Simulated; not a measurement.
**Na on Nb(110): change of the work function**

How does Na on the hollow site change the work function of Nb(110) as the layer fills?

Calculated with an electronic-structure code; plane-wave DFT, PBE, built-in PAW.

## Step 1: The structure

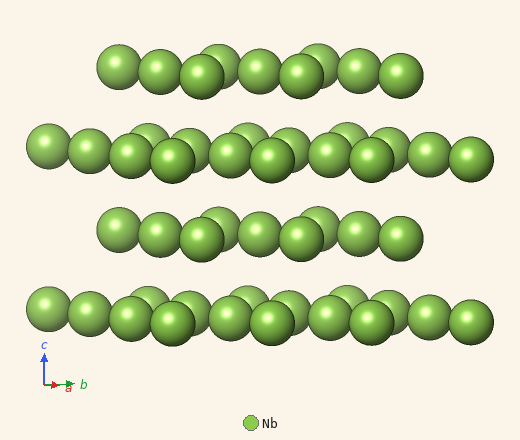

The starting structure, seen from the side, with the c axis up (niobium green). 3×3×1 cells are drawn. Some periodic images of atoms are drawn too.

The cell holds 4 atoms: 4 Nb. Cell: a = 2.858 Å, b = 2.858 Å, c = 25.000 Å, α = 90.0°, β = 90.0°, γ = 70.5°. Vacuum lies along c.

## Step 2: The clean slab

The bare slab comes first, as the zero from which every change is counted. The two lowest layers are held at bulk places and the upper ones relax. The dipole correction removes the false field that a one-sided slab makes across the periodic vacuum, so each face gets a flat vacuum level of its own.

input.yaml reads:

```yaml
crystal:
  lattice:
    - [2.3334523779, -1.65, 0.0]
    - [2.3334523779, 1.65, 0.0]
    - [0.0, 0.0, 25.0003571337]
  atoms:
    - { symbol: Nb, position: [0.0, 0.0, 0.3599948573] }
    - { symbol: Nb, position: [0.5, 0.5, 0.4533316191] }
    - { symbol: Nb, position: [0.0, 0.0, 0.5466683809] }
    - { symbol: Nb, position: [0.5, 0.5, 0.6400051427] }
kpoints:
  mp_grid: { grid: [12, 12, 1] }
hamiltonian:
  xc: pbe
scf:
  occupations: { method: fermi_dirac, width: 0.1 }
  convergence: { dr2_threshold: 1.0e-08 }
efield:
  axis: 3
  dipole_correction: true
  ramp_position: 0.97
  ramp_width: 0.06
relax:
  f_tol: 0.02
  max_steps: 60
  constraints: [{ sites: [0, 1] }]
output:
  write_potential: true
  write_density: true
  volumetric_format: npy
```

The run is started by

```sh
dft run input.yaml --threads 4 --pin off --max-ram 16384MiB --backend cpu --events-out ev --progress --plain --runs-dir out
```

Numbers of over 12 decimals in the logs are rounded to 6 here.

What it wrote:

```text
Engine: dft, aarch64-unknown-linux-gnu
Pseudopotentials: kind: paw
Pseudopotential: Nb, paw, valence charge 13, recommended cutoff 420 eV (normal), Nb.paw
Functional definition: PBE
  parameter kappa = 0.804
  parameter beta = 0.066725
  exchange = pbe_x(kappa = kappa, mu = beta*pi^2/3)
  correlation = pbe_c(beta = beta)
Crystal: 4 atoms, lattice volume = 192.513 Å³
Basis set: ecut = 420 eV, 3769 PW (Γ), exchange–correlation on 40×40×360 points (8 copies of the dense FFT grid, shifted against one another)
Bands: 32, of which v1, the nominal top of the filled ones, is band 26 counted from 1 (25 counted from 0)
Symmetry: 4 space group operations
k-points: 43 of 144
Non-local potential: Nb, projectors of the file, l = 0: 3, l = 1: 2, l = 2: 2, l = 3: 1
PAW form: soft (Blöchl's): semilocal exchange-correlation on the pseudo side does not see the compensation charge
PAW one-centre angular grid: Nb, 590 points (default); XC on 64 Gauss nodes
Initial density: superposition of atomic densities (neutral atoms: chi_scale 0, normalization atom), corrected by the library's trained network
Initial wavefunctions: pseudopotential atomic-orbital guess
Functional: x = pbe(κ = 0.804, μ = 0.219515), c = pbe(β = 0.066725)
SCF iter   1: F=—  HF=-18207.315250 eV  |F-HF|=—  |Δ(HF+E_count)|=         —  Δρ=9.75e-3  dr2=3.31e0  ethr=1.77e-3  p=0.000 e·Å  D=2.85e-14 V/Å  ΔV_dip=-0.00 eV  dr2_dipole=3.46e-7  V_vac-E_F(+/−)=4.87/4.87 eV  ⟨swp⟩=7.8  Hψ=6620  notcnv=0
efield: sawtooth ramp at fractional position 0.9700 (set: `efield.ramp_position`, or a place that a band, a saddle search or an elastic batch's reference lends), width 0.0600; the density the first Hamiltonian is built on has a dipole p = 0.000 e·Å; the dipole correction subtracts the counter field D = 2.85e-14 V/Å, which shifts the + side's vacuum level by -0.00 eV against the − side's; the planar-averaged density in the ramp window peaks in size at 3.8e-6 e/Å³
preconditioner: auto → LDOS  [metal: Δε(μ)=0.022 eV  Ē_g=3.353 eV  σ=0.100 eV  W_gap=0.06  n_scr=16 (ndim 8)  ℏωp=12.0 eV  f_vac=0.550  D(μ)=4.82/eV (n_scr^D=16)  β→1.0]
SCF iter   2: F=—  HF=-18207.212039 eV  |F-HF|=—  |Δ(HF+E_count)|=   1.03e-1  Δρ=3.07e-3  dr2=1.93e-1  ethr=1.77e-3  p=-0.000 e·Å  D=-8.90e-6 V/Å  ΔV_dip=0.00 eV  dr2_dipole=7.29e-7  V_vac-E_F(+/−)=4.49/4.49 eV  ⟨swp⟩=2.1  Hψ=1844  notcnv=0
SCF iter   3: F=—  HF=-18207.208754 eV  |F-HF|=—  |Δ(HF+E_count)|=   3.28e-3  Δρ=5.93e-4  dr2=5.77e-3  ethr=3.70e-4  p=-0.000 e·Å  D=-3.40e-6 V/Å  ΔV_dip=0.00 eV  dr2_dipole=4.10e-8  V_vac-E_F(+/−)=4.55/4.55 eV  ⟨swp⟩=1.2  Hψ=1387  notcnv=0
SCF iter   4: F=—  HF=-18207.208629 eV  |F-HF|=—  |Δ(HF+E_count)|=   1.26e-4  Δρ=1.54e-4  dr2=7.62e-5  ethr=1.11e-5  p=0.000 e·Å  D=1.34e-7 V/Å  ΔV_dip=-0.00 eV  dr2_dipole=3.51e-10  V_vac-E_F(+/−)=4.53/4.53 eV  ⟨swp⟩=2.0  Hψ=1725  notcnv=0
SCF iter   5: F=—  HF=-18207.208643 eV  |F-HF|=—  |Δ(HF+E_count)|=   1.47e-5  Δρ=3.90e-5  dr2=6.01e-6  ethr=1.46e-7  p=0.000 e·Å  D=1.81e-7 V/Å  ΔV_dip=-0.00 eV  dr2_dipole=6.51e-11  V_vac-E_F(+/−)=4.53/4.53 eV  ⟨swp⟩=2.6  Hψ=2386  notcnv=0
SCF iter   6: F=—  HF=-18207.208496 eV  |F-HF|=—  |Δ(HF+E_count)|=   1.47e-4  Δρ=1.47e-5  dr2=2.08e-6  ethr=1.16e-8  p=-0.000 e·Å  D=-1.62e-7 V/Å  ΔV_dip=0.00 eV  dr2_dipole=6.95e-12  V_vac-E_F(+/−)=4.53/4.53 eV  ⟨swp⟩=3.0  Hψ=2770  notcnv=0
SCF iter   7: F=—  HF=-18207.208496 eV  |F-HF|=—  |Δ(HF+E_count)|=   1.30e-7  Δρ=4.32e-6  dr2=5.36e-8  ethr=4.00e-9  p=-0.000 e·Å  D=-7.89e-8 V/Å  ΔV_dip=0.00 eV  dr2_dipole=7.06e-14  V_vac-E_F(+/−)=4.53/4.53 eV  ⟨swp⟩=2.1  Hψ=1842  notcnv=0
SCF iter   8: F=-18207.208496 eV  HF=-18207.208496 eV  |F-HF|=1.09e-8  |Δ(HF+E_count)|=   6.18e-8  Δρ=1.14e-6  dr2=3.94e-9  ethr=1.92e-11  p=-0.000 e·Å  D=-4.82e-8 V/Å  ΔV_dip=0.00 eV  dr2_dipole=6.75e-14  V_vac-E_F(+/−)=4.53/4.53 eV  ⟨swp⟩=10.7  Hψ=10041  notcnv=0
SCF 1 converged in 8 iterations: F = -18207.208496 eV  dr2 = 3.94e-9
  greatest PAW one-centre occupation: 0.998 electrons in one spin orbital (limit 2), on the Nb atom at site 1 (counted from 0), in its partial waves of l = 0
relax step   1: F+E_penalty+E_count = -18207.20849629 eV  Δ(F+E_penalty+E_count) = +0.000e0 eV  max|allowed force component| = 3.894e-1 eV/Å  Δτ_max = 0.0000 Å  (8 SCF iters, accepted)
Initial density: handed on by an earlier stage of this run
Initial wavefunctions: those handed on with the density
iter 1 solved again at ethr=8.91e-4 eV; its pass at ethr=3.10e-3 eV (dr2=4.63e-1 eV) is discarded
SCF iter   1: F=—  HF=-18207.238086 eV  |F-HF|=—  |Δ(HF+E_count)|=         —  Δρ=7.19e-3  dr2=5.38e-1  ethr=8.91e-4  p=0.000 e·Å  D=2.41e-7 V/Å  ΔV_dip=-0.00 eV  dr2_dipole=3.75e-2  V_vac-E_F(+/−)=4.55/4.55 eV  ⟨swp⟩=1.5  Hψ=5041  notcnv=0
efield: sawtooth ramp at fractional position 0.9700 (set: `efield.ramp_position`, or a place that a band, a saddle search or an elastic batch's reference lends), width 0.0600; the density the first Hamiltonian is built on has a dipole p = 0.000 e·Å; the dipole correction subtracts the counter field D = 2.41e-7 V/Å, which shifts the + side's vacuum level by -0.00 eV against the − side's; the planar-averaged density in the ramp window peaks in size at 1.7e-6 e/Å³
eigensolver tolerance schedule calibrated: the retry pair's looser diagonalisation under-reported the residual by θ = 0.14 (0.26/decade); ethr = c·dr2/N_el runs at the constant in force after the calibration composes with the one it found (an armed cap, an earlier calibration), c = 1.5e-2
preconditioner: auto → LDOS  [metal: Δε(μ)=0.018 eV  Ē_g=3.370 eV  σ=0.100 eV  W_gap=0.04  n_scr=16 (ndim 8)  ℏωp=12.0 eV  f_vac=0.554  D(μ)=5.21/eV (n_scr^D=16)  β→1.0]
SCF iter   2: F=—  HF=-18207.209043 eV  |F-HF|=—  |Δ(HF+E_count)|=   2.90e-2  Δρ=3.22e-3  dr2=5.71e-2  ethr=1.58e-4  p=0.007 e·Å  D=6.44e-3 V/Å  ΔV_dip=-0.16 eV  dr2_dipole=5.95e-4  V_vac-E_F(+/−)=4.37/4.53 eV  ⟨swp⟩=3.3  Hψ=2989  notcnv=0
SCF iter   3: F=—  HF=-18207.204924 eV  |F-HF|=—  |Δ(HF+E_count)|=   4.12e-3  Δρ=1.43e-3  dr2=1.52e-2  ethr=1.68e-5  p=0.003 e·Å  D=2.81e-3 V/Å  ΔV_dip=-0.07 eV  dr2_dipole=7.68e-6  V_vac-E_F(+/−)=4.46/4.54 eV  ⟨swp⟩=3.1  Hψ=2994  notcnv=0
SCF iter   4: F=—  HF=-18207.202553 eV  |F-HF|=—  |Δ(HF+E_count)|=   2.37e-3  Δρ=3.42e-4  dr2=7.98e-4  ethr=4.45e-6  p=0.004 e·Å  D=3.39e-3 V/Å  ΔV_dip=-0.08 eV  dr2_dipole=2.67e-7  V_vac-E_F(+/−)=4.44/4.53 eV  ⟨swp⟩=2.6  Hψ=2412  notcnv=0
SCF iter   5: F=—  HF=-18207.202529 eV  |F-HF|=—  |Δ(HF+E_count)|=   2.35e-5  Δρ=9.09e-5  dr2=2.93e-5  ethr=2.34e-7  p=0.004 e·Å  D=3.58e-3 V/Å  ΔV_dip=-0.09 eV  dr2_dipole=4.90e-7  V_vac-E_F(+/−)=4.44/4.53 eV  ⟨swp⟩=3.2  Hψ=2733  notcnv=0
SCF iter   6: F=—  HF=-18207.202389 eV  |F-HF|=—  |Δ(HF+E_count)|=   1.40e-4  Δρ=2.49e-5  dr2=4.44e-6  ethr=8.60e-9  p=0.004 e·Å  D=3.50e-3 V/Å  ΔV_dip=-0.09 eV  dr2_dipole=1.74e-6  V_vac-E_F(+/−)=4.44/4.53 eV  ⟨swp⟩=3.0  Hψ=2702  notcnv=0
SCF iter   7: F=—  HF=-18207.202390 eV  |F-HF|=—  |Δ(HF+E_count)|=   4.75e-7  Δρ=7.49e-6  dr2=1.67e-7  ethr=1.30e-9  p=0.004 e·Å  D=3.50e-3 V/Å  ΔV_dip=-0.09 eV  dr2_dipole=3.59e-9  V_vac-E_F(+/−)=4.44/4.53 eV  ⟨swp⟩=2.7  Hψ=2651  notcnv=0
SCF iter   8: F=-18207.202390 eV  HF=-18207.202390 eV  |F-HF|=1.21e-8  |Δ(HF+E_count)|=   1.49e-7  Δρ=1.97e-6  dr2=9.33e-9  ethr=2.94e-12  p=0.004 e·Å  D=3.48e-3 V/Å  ΔV_dip=-0.09 eV  dr2_dipole=2.89e-9  V_vac-E_F(+/−)=4.44/4.53 eV  ⟨swp⟩=8.0  Hψ=10634  notcnv=0
SCF 2 converged in 8 iterations: F = -18207.202390 eV  dr2 = 9.33e-9
  greatest PAW one-centre occupation: 0.998 electrons in one spin orbital (limit 2), on the Nb atom at site 2 (counted from 0), in its partial waves of l = 0
relax step   2: F+E_penalty+E_count = -18207.20238996 eV  Δ(F+E_penalty+E_count) = +6.106e-3 eV  max|allowed force component| = 5.460e-1 eV/Å  Δτ_max = 0.1121 Å  (8 SCF iters, rejected (line search))
SCF iter   1: F=—  HF=-18207.232312 eV  |F-HF|=—  |Δ(HF+E_count)|=         —  Δρ=3.81e-3  dr2=1.71e-1  ethr=2.81e-3  p=0.004 e·Å  D=3.48e-3 V/Å  ΔV_dip=-0.09 eV  dr2_dipole=1.74e-2  V_vac-E_F(+/−)=4.43/4.51 eV  ⟨swp⟩=3.3  Hψ=2664  notcnv=0
efield: sawtooth ramp at fractional position 0.9700 (set: `efield.ramp_position`, or a place that a band, a saddle search or an elastic batch's reference lends), width 0.0600; the density the first Hamiltonian is built on has a dipole p = 0.004 e·Å; the dipole correction subtracts the counter field D = 3.48e-3 V/Å, which shifts the + side's vacuum level by -0.09 eV against the − side's; the planar-averaged density in the ramp window peaks in size at 6.3e-7 e/Å³
preconditioner: auto → LDOS  [metal: Δε(μ)=0.008 eV  Ē_g=3.319 eV  σ=0.100 eV  W_gap=0.02  n_scr=16 (ndim 8)  ℏωp=12.0 eV  f_vac=0.550  D(μ)=5.23/eV (n_scr^D=16)  β→1.0]
SCF iter   2: F=—  HF=-18207.224856 eV  |F-HF|=—  |Δ(HF+E_count)|=   7.46e-3  Δρ=1.60e-3  dr2=1.23e-2  ethr=3.28e-4  p=0.001 e·Å  D=6.92e-4 V/Å  ΔV_dip=-0.02 eV  dr2_dipole=1.65e-4  V_vac-E_F(+/−)=4.51/4.53 eV  ⟨swp⟩=2.0  Hψ=2164  notcnv=0
SCF iter   3: F=—  HF=-18207.224244 eV  |F-HF|=—  |Δ(HF+E_count)|=   6.13e-4  Δρ=7.77e-4  dr2=4.90e-3  ethr=2.36e-5  p=0.002 e·Å  D=2.17e-3 V/Å  ΔV_dip=-0.05 eV  dr2_dipole=2.59e-4  V_vac-E_F(+/−)=4.47/4.53 eV  ⟨swp⟩=3.0  Hψ=2617  notcnv=0
SCF iter   4: F=—  HF=-18207.223479 eV  |F-HF|=—  |Δ(HF+E_count)|=   7.65e-4  Δρ=1.96e-4  dr2=2.48e-4  ethr=9.42e-6  p=0.002 e·Å  D=1.60e-3 V/Å  ΔV_dip=-0.04 eV  dr2_dipole=3.10e-5  V_vac-E_F(+/−)=4.49/4.53 eV  ⟨swp⟩=2.2  Hψ=1964  notcnv=0
SCF iter   5: F=—  HF=-18207.223472 eV  |F-HF|=—  |Δ(HF+E_count)|=   6.98e-6  Δρ=5.31e-5  dr2=1.59e-5  ethr=4.77e-7  p=0.001 e·Å  D=1.41e-3 V/Å  ΔV_dip=-0.04 eV  dr2_dipole=1.61e-7  V_vac-E_F(+/−)=4.49/4.53 eV  ⟨swp⟩=2.1  Hψ=1981  notcnv=0
SCF iter   6: F=—  HF=-18207.223476 eV  |F-HF|=—  |Δ(HF+E_count)|=   4.05e-6  Δρ=1.30e-5  dr2=6.58e-7  ethr=3.06e-8  p=0.002 e·Å  D=1.41e-3 V/Å  ΔV_dip=-0.04 eV  dr2_dipole=8.08e-8  V_vac-E_F(+/−)=4.49/4.53 eV  ⟨swp⟩=2.4  Hψ=2238  notcnv=0
SCF iter   7: F=—  HF=-18207.223328 eV  |F-HF|=—  |Δ(HF+E_count)|=   1.48e-4  Δρ=4.71e-6  dr2=9.91e-8  ethr=1.27e-9  p=0.001 e·Å  D=1.40e-3 V/Å  ΔV_dip=-0.04 eV  dr2_dipole=1.72e-8  V_vac-E_F(+/−)=4.49/4.53 eV  ⟨swp⟩=3.0  Hψ=2706  notcnv=0
SCF iter   8: F=-18207.223328 eV  HF=-18207.223328 eV  |F-HF|=7.40e-9  |Δ(HF+E_count)|=   5.84e-8  Δρ=1.53e-6  dr2=8.89e-9  ethr=1.92e-11  p=0.001 e·Å  D=1.41e-3 V/Å  ΔV_dip=-0.04 eV  dr2_dipole=7.79e-10  V_vac-E_F(+/−)=4.49/4.53 eV  ⟨swp⟩=8.6  Hψ=10247  notcnv=0
SCF 3 converged in 8 iterations: F = -18207.223328 eV  dr2 = 8.89e-9
relax step   3: F+E_penalty+E_count = -18207.22332794 eV  Δ(F+E_penalty+E_count) = -1.483e-2 eV  max|allowed force component| = 4.453e-3 eV/Å  Δτ_max = 0.0537 Å  (8 SCF iters, accepted)
NSCF: frozen V_eff on 43 k-points
the search or the solves at the SCF's close seem to have found levels that the self-consistency loop had missed (the run counts 1). By its estimate they hold under 1e-12 electrons; where the run keeps them, the occupations were computed again with them
WARN: The output density's exchange-correlation potential varies sharply where the density is thin. Do not read a vacuum level from v_tot or v_xc, or from such a field of the output density. On a cell that repeats whose density bears no net charge and no dipole along the vacuum's axis use v_es (v_loc + v_h of the components); under efield.dipole_correction with no amplitude use v_es + v_field, which holds any externa [...]
SCF converged after 8 iterations
Free energy (F): -18207.223328 eV
Harris-Foulkes:  -18207.223328 eV  (|F-HF|=7.40e-9)
Internal energy: -18207.049194 eV  (E = F + TS)
E sigma→0 (E₀):  -18207.136261 eV
Entropy (-TS):   -0.174134 eV (-43.533 meV/atom)
Fermi energy:    4.006922 eV
Dipole field:    D = 0.001448 V/Å  (p = 0.001540 e·Å, saw-weighted, corrected)
Work function:   Φ+ = 4.4924 eV   Φ− = 4.5286 eV
Levels:          The Fermi level and band energies are counted from a zero that moves with the ramp; work functions are not
--- Per-component energies (eV) ---
  E_band       = -991.310328
  E_kinetic    = 1574.965990
  E_local      = -56308.310229  (includes V_loc(G=0)·N_el)
  E_nonlocal   = 481.684187
  E_hartree    = 27269.689687
  E_xc         = -699.311284
  E_vxc        = -847.940007  (∫ρ·V_xc dr)
  E_paw        = -12294.007992  (= ΣΔE_a)
  E_vpaw       = -431.089472  (= ΣTr[D̂ρ^β])
  E_aug_tail   = 0.000027  (compensation charges beyond the density's cutoff)
  E_efield     = 0.000001  (sawtooth field / dipole correction)
  E_vefield    = 0.000464  (∫n·V_field dr)
  E_ewald      = 21768.240419
  E_smearing   = -0.174134  (= −TS)
  E_closure    = -0.000000  (closes the sum)
  Σ components = -18207.223328   (vs F -18207.223328, Δ=0.00e0)
--- Forces (eV/Å), atoms counted from 1 ---
  atom   1  Nb     0.00000000     0.00000000     0.34062080
  atom   2  Nb     0.00000000     0.00000000    -0.33312820
  atom   3  Nb     0.00000000     0.00000000    -0.00306116
  atom   4  Nb     0.00000000     0.00000000    -0.00445260
  max |Σ_I F_I| component: 2.12e-5 eV/Å
--- Band table (eV; the first three rows and the last of 43) ---
  k-point 0: bands = [... 22 lower, 3.4466, 3.5123, 3.6764, 4.0611, 4.1727, 4.6389, 4.6520, 5.6784, ... 2 higher]
  k-point 1: bands = [... 22 lower, 3.4048, 3.4548, 3.6401, 4.0028, 4.2565, 4.3791, 4.7400, 5.2644, ... 2 higher]
  k-point 2: bands = [... 22 lower, 3.1785, 3.3530, 3.5747, 3.7357, 3.8698, 4.4583, 4.7888, 5.0334, ... 2 higher]
  k-point 42: bands = [... 22 lower, 2.6735, 3.3174, 3.8761, 5.5518, 5.7661, 6.0386, 6.2753, 6.6835, ... 2 higher]
--- Relaxed structure (3 steps of the walk, 2 accepted, 0 SCFs on fresh bases) ---
  F+E_penalty+E_count = -18207.22332794 eV   max|allowed force component| = 4.453e-3 eV/Å
  atoms:
    - { symbol: Nb, position: [0.0, 0.0, 0.359995] }
    - { symbol: Nb, position: [0.5, 0.5, 0.4533316191] }
    - { symbol: Nb, position: [0.0, 0.0, 0.547835] }
    - { symbol: Nb, position: [0.5, 0.5, 0.637856] }
```

It took 17 s on 4 threads of Arm Neoverse V1, shared host; peak memory 0.57 GiB.

Relaxation path:

```csv
step,energy less that of the first step (eV),largest force component (eV/Å)
1,0.0000,0.3894
2,0.0061,0.5460
3,-0.0148,0.0045
```

Relaxation step 2 was tried and not accepted.

The run keeps the 4 symmetry operations that it works with, so distortions that break them were not tested.

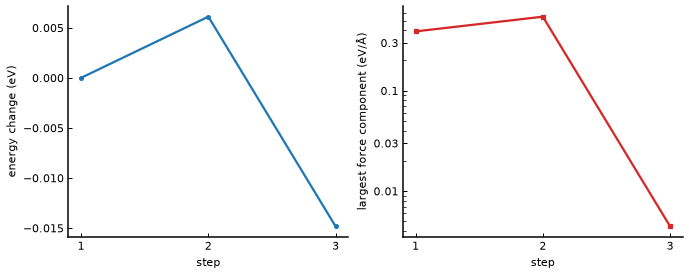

Energy and largest force along the relaxation.

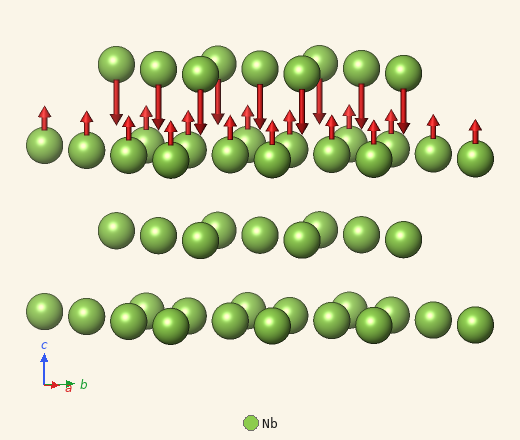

Displacements in the relaxation, exaggerated; the longest in the cell stands for 0.05 Å. 3×3×1 cells are drawn. Some periodic images of atoms are drawn too.

The atoms that moved most (Å):

```csv
atom,dx,dy,dz,length
Nb4,0.000,0.000,-0.054,0.054
Nb3,0.000,0.000,0.029,0.029
```

The relaxed structure:

```xyz
4
Lattice="2.3335 -1.6500 0.0000 2.3335 1.6500 0.0000 0.0000 0.0000 25.0004" Properties=species:S:1:pos:R:3
Nb    0.0000    0.0000    9.0000
Nb    2.3335    0.0000   11.3335
Nb    0.0000    0.0000   13.6961
Nb    2.3335    0.0000   15.9466
```

This step gave:

- energy at zero smearing: -18207.1363 eV
- work function, upper face: 4.492 eV
- work function, lower face: 4.529 eV
- dipole along the normal: 0.001540 e·Å
- step between the vacuum levels: -0.03620 eV

Running mean over 2.333 Å of the planar mean; the ramp of the sawtooth is left out. Electron's electrostatic potential energy less the Fermi level against z:

```csv
z (Å),electron's electrostatic potential energy less the Fermi level (eV)
4,4.53
6,4.34
8,-5.88
10,-11.0
12,-10.8
14,-11.2
16,-11.1
18,2.95
20,4.48
```

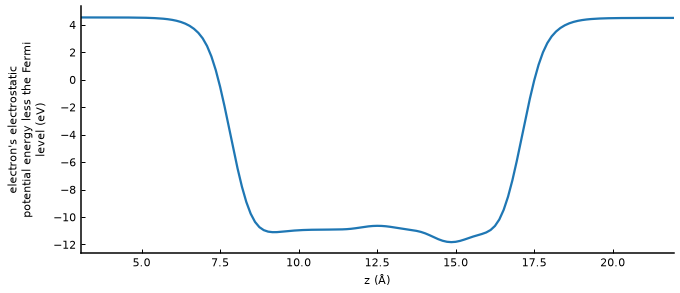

Electron's electrostatic potential energy less the Fermi level, plotted against z.

The relaxation took 3 steps and lowered the energy by 0.015 eV; the largest force on the free atoms ends at 0.0045 eV/Å.

The work function of the upper face is 4.49 eV.

(Continued in part 2 of 3.)

[Logs are printed without paths, hosts, clocks, repeated set-up lines and the standing remarks that a program may print on its own settings, such as how far it seeks lower states.]

[Hosts, paths, dates, database ids (printed as entryN), source tags and the programs' standing remarks are cut or masked in the printed files.]

[Maps of the electrostatic potential energy from the program leave out the sawtooth potential of an applied field or a dipole correction, so their vacuum need not be flat; planar profiles and work functions include it.]
